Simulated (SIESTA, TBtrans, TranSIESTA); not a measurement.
# Transport through Bi chain with one bond drawn out by 1.4 Å, part 4 of 4

Aim: the current through Bi chain with one bond drawn out by 1.4 Å as the bias grows, with the potential solved under bias. The current runs along the third cell vector; the first and last atoms are layers of the leads.

SIESTA 5.4.2, TranSIESTA 5.4.2 and TBtrans 5.4.2; PBE, numerical atomic orbitals (SZP), PseudoDojo norm-conserving files converted to PSML; Green functions with half-infinite leads (the session's first sound run).

So far, transmission at the Fermi level: step 4 (T(E) at 0 V, case first run) 0.550; step 6 (bias -0.3 V) 0.544; step 8 (bias -0.6 V) 0.528; step 11 (bias -0.9 V) 0.505.

## 14. Self-consistent junction, 0 V: mesh = 450 and split = 0.1

This step: PBE, numerical atomic orbitals (SZP), PseudoDojo norm-conserving files converted to PSML; open system by non-equilibrium Green functions (TranSIESTA 5.4.2).

Changed here: mesh cutoff 450 Ry, split 0.1. The real-space mesh must resolve the hardest pseudopotential. The electrode was run again at this level first.

Contents of DEV.fdf:

```
SystemLabel DEV
NumberOfAtoms 10
NumberOfSpecies 1
%block ChemicalSpeciesLabel
  1 83 Bi
%endblock ChemicalSpeciesLabel
LatticeConstant 1.0 Ang
%block LatticeVectors
  9.000000 0.000000 0.000000
  0.000000 9.000000 0.000000
  0.000000 0.000000 30.400000
%endblock LatticeVectors
AtomicCoordinatesFormat Ang
%block AtomicCoordinatesAndAtomicSpecies
  4.500000 4.500000 1.450000 1
  4.500000 4.500000 4.350000 1
  4.500000 4.500000 7.250000 1
  4.500000 4.500000 10.150000 1
  4.500000 4.500000 13.050000 1
  4.500000 4.500000 17.350000 1
  4.500000 4.500000 20.250000 1
  4.500000 4.500000 23.150000 1
  4.500000 4.500000 26.050000 1
  4.500000 4.500000 28.950000 1
%endblock AtomicCoordinatesAndAtomicSpecies
XC.Functional GGA
XC.Authors PBE
PAO.BasisSize SZP
PAO.EnergyShift 0.01 Ry
PAO.SplitNorm 0.1
Mesh.Cutoff 450 Ry
ElectronicTemperature 300 K
Spin non-polarized
MaxSCFIterations 200
SCF.MustConverge true
SCF.DM.Tolerance 0.002
SCF.H.Tolerance 0.03 eV
TS.SCF.DM.Tolerance 0.0001
TS.SCF.H.Tolerance 2.205e-04 Ry
SCF.Mixer.Method Pulay
SCF.Mixer.Weight 0.1
SCF.Mixer.History 10
WriteMullikenPop 1
%block kgrid.MonkhorstPack
  1 0 0 0.0
  0 1 0 0.0
  0 0 5 0.0
%endblock kgrid.MonkhorstPack
%block TS.Elecs
  Left
  Right
%endblock TS.Elecs
%block TS.Elec.Left
  HS ELEC.TSHS
  DM-init bulk
  chemical-potential Left
  semi-inf-direction -A3
  electrode-position 1
  bulk true
  Eta 0.0001 eV
  Out-of-core true
  tbt.Out-of-core false
%endblock TS.Elec.Left
%block TS.Elec.Right
  HS ELEC.TSHS
  DM-init bulk
  chemical-potential Right
  semi-inf-direction +A3
  electrode-position end -1
  bulk true
  Eta 0.0001 eV
  Out-of-core true
  tbt.Out-of-core false
%endblock TS.Elec.Right
%block TS.ChemPots
  Left
  Right
%endblock TS.ChemPots
%block TS.ChemPot.Left
  mu V/2
  contour.eq
    begin
      C-Left
      T-Left
    end
%endblock TS.ChemPot.Left
%block TS.Contour.C-Left
  part circle
  from -50.0 eV + V/2 to -10 kT + V/2
  points 25
  method g-legendre
%endblock TS.Contour.C-Left
%block TS.Contour.T-Left
  part tail
  from prev to inf
  points 10
  method g-fermi
%endblock TS.Contour.T-Left
%block TS.ChemPot.Right
  mu -V/2
  contour.eq
    begin
      C-Right
      T-Right
    end
%endblock TS.ChemPot.Right
%block TS.Contour.C-Right
  part circle
  from -50.0 eV - V/2 to -10 kT - V/2
  points 25
  method g-legendre
%endblock TS.Contour.C-Right
%block TS.Contour.T-Right
  part tail
  from prev to inf
  points 10
  method g-fermi
%endblock TS.Contour.T-Right
TS.Elecs.Neglect.Principal true
TS.Contours.Eq.Pole 2.5 eV
%block TS.Contours.nEq
  neq
%endblock TS.Contours.nEq
%block TS.Contour.nEq.neq
  part line
  from -|V|/2 - 5 kT to |V|/2 + 5 kT
  delta 0.02 eV
  method mid-rule
%endblock TS.Contour.nEq.neq
SaveElectrostaticPotential true
DM.UseSaveDM true
SolutionMethod transiesta
TS.Voltage 0 eV
TS.SCF.dQ.Converge false
TS.Contours.nEq.Eta 0.005 eV
```

The run is started by

```console
$ OMP_NUM_THREADS=1 mpirun -n 2 siesta DEV.fdf > main.v0.scf0.out
```

Output:

```text
[...]
initatomlists: Number of atoms, orbitals, and projectors:     10   140   180
siesta: k-grid: Number of k-points = 3
ts: Voltage                                         =    0.0000 Volts
Attempting to read DM, EDM from TSDE file... Failed...
Attempting to read DM from file... Failed...
InitMesh: MESH = 120 x 120 x 400 = 5760000
[...]
iscf     Eharris(eV)        E_KS(eV)     FreeEng(eV)     dDmax    Ef(eV) dHmax(eV)
[...]
ts-scf:    8   -26188.223999   -26188.188523   -26188.188523  0.000688 -4.184037  0.012755
[...]
ts-q:    59.243    44.196     0.759    44.196     0.759 -0.429E-01
ts-scf:   11   -26188.177504   -26188.174096   -26188.174096  0.000079 -4.184037  0.001569
[...]
SCF Convergence by DM+H criterion
max |DM_out - DM_in|         :     0.0000789446
max |H_out - H_in|      (eV) :     0.0015685824
     Q(TS) - Q(dev)          :    -0.0429367238
SCF cycle converged after 11 iterations
Total charge                  [Q]  :    149.95706
Excess charge                [dQ]  : -4.29367E-02
siesta:         Total =  -22300.312174
siesta:         Fermi =      -4.184037
dhscf: Vacuum level (max, mean) =    0.040938   -0.052150 eV
Job completed
```

The job ended after 47 s (2 MPI ranks of Arm Neoverse V2, shared host; peak memory 1.2 GiB).

Numbers from this step:

- excess charge of the open region: -0.0429 e

The open region is not held to a fixed charge; it ends 0.043 electron under neutrality, which can shift levels.

## 15. Transmission at zero bias: mesh = 450 and split = 0.1

This step: PBE, numerical atomic orbitals (SZP), PseudoDojo norm-conserving files converted to PSML; open system by non-equilibrium Green functions (TBtrans 5.4.2).

Contents of TBT.fdf:

```
TS.Voltage 0 eV
%block TBT.k
  1 0 0 0.0
  0 1 0 0.0
  0 0 1 0.0
%endblock TBT.k
%block TBT.Contour.line
  from -2.0125 eV to 2.0125 eV
  delta 0.025 eV
  method mid-rule
%endblock TBT.Contour.line
TBT.T.Bulk true
TBT.DOS.Gf true
TBT.T.Eig 3
TBT.Elecs.Eta 0.0001 eV
TBT.DOS.A true
TBT.Current.Orb true
%include DEV.fdf
```

The run is started by

```console
$ OMP_NUM_THREADS=1 mpirun -n 2 tbtrans TBT.fdf > main.v0.tbt0.out
```

Output:

```text
[set-up: chosen lines alone; mixer, timer, moment and ruler lines and repeats of a warning are left out throughout]
                           *  WELCOME TO TBtrans  *
reinit: Reading from file TBT.fdf
reinit: System Label: DEV
tbt: Number of transport k-points = 1
tbt: Electronic temperature (reference)             =  300.0000 K
tbt: No applied bias
tbt:           >> Electrodes <<
tbt: >> Left
tbt:   Chemical shift                               =    0.000000 eV
tbt:   Electronic temperature                       =  300.000000 K
[...]
tbt:   Chemical shift                               =    0.000000 eV
tbt:   Electronic temperature                       =  300.000000 K
tbt:   Electrode self-energy imaginary Eta          =  0.1000E-03 eV
ts:              >> TBtrans contour <<
 Left principal cell is perfect!
 Right principal cell is perfect!
Region (4): [A]-device
  [ 4 -- 7 ]
  [ 1 -- 3 ]
  [ 4 -- 5 ]
  [ 8 -- 10 ]
  [ 6 -- 7 ]
Region (3): [TRI] device region
tbt: [memory] sum of electrode and sparse: 427.523 kB
tbt: Estimated file size of DEV.TBT.nc: 1.585 MB
[...]
Currents (ensure entire Fermi function window):
Left -> Right, V [V] / I [A]:  0.00000     V /  0.00000     A
Left -> Right, V [V] / P [W]:  0.00000     V /  0.00000     W
```

Wall time 1.4 s (2 MPI ranks); peak memory 0.22 GiB.

Numbers from this step:

```yaml
transmission_at_the_fermi_level: 0.5495
```

One spin. Transmission against energy, zero at the Fermi level:

```
energy (eV)  transmission
    -2.0000         0.169
    -1.7500         0.192
    -1.5000         0.216
    -1.2500         0.256
    -1.0000         0.304
    -0.7500         0.363
    -0.5000         0.432
    -0.2500         0.499
     0.0000         0.550
     0.2500         0.578
     0.5000         0.589
     0.6250         0.590
     0.7500         0.589
     1.0000         0.582
     1.2500         0.565
     1.5000         0.528
     1.7500         0.445
     2.0000         0.419
```

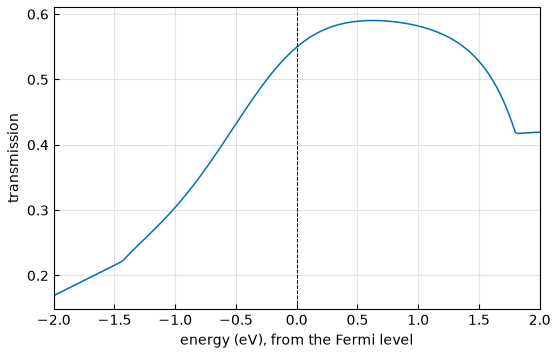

Transmission, plotted against energy.

The conductance is 0.549 G0, within 0.5 % of that of the case first run. The largest eigenchannels at the Fermi level pass 0.34, 0.10 and 0.10.

## 16. Current against voltage, case mesh cutoff 450 Ry, split 0.1

This step: PBE, numerical atomic orbitals (SZP), PseudoDojo norm-conserving files converted to PSML; open system by non-equilibrium Green functions (SIESTA post-processed).

Table of current through one cell, both spins by bias:

```csv
bias (V),self-consistent (μA),from the zero-bias transmission (μA)
0.000,0,0
-0.300,-12.6,-12.7
-0.600,-24.4,-25.3
```

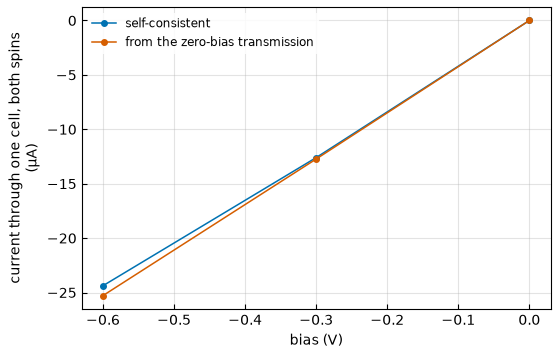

Current through one cell, both spins, plotted against bias.

## 17. Outcome

```json
{"conductance, first run": "0.549 G₀", "conductance, mesh cutoff 450 Ry, split 0.1": "0.549 G₀", "current at -0.9 V, first run": "-35.0 μA", "current at -0.6 V, mesh cutoff 450 Ry, split 0.1": "-24.4 μA"}
```

What this shows: The junction conducts 0.549 G0 at zero bias and carries -35.0 μA at -0.9 V. In the case first run the junction passes 18 % of what the lead's channels allow. At -0.9 V the self-consistent current is 0.93 times what the zero-bias transmission gives. The geometry stands as built, unrelaxed. The leads are evenly spaced chains of single atoms, an idealisation: real ones can dimerise or buckle, and some carry moments. Spin-orbit coupling is left out. Of the session's 18 records, 5 are not shown: repeated electrode runs and relaxations, cycles of the same form as earlier ones, some side tests of settings, or summaries that rest on unsound runs.

[Logs are printed without paths, hosts, clocks, repeated set-up lines and the standing remarks that a program may print on its own settings, such as how far it seeks lower states.]

[Hosts, paths, dates, database ids (printed as entryN), source tags and the programs' standing remarks are cut or masked in the printed files.]

[The hand estimate by Mott's formula is printed only where it lies within 25 % of the full integral.]
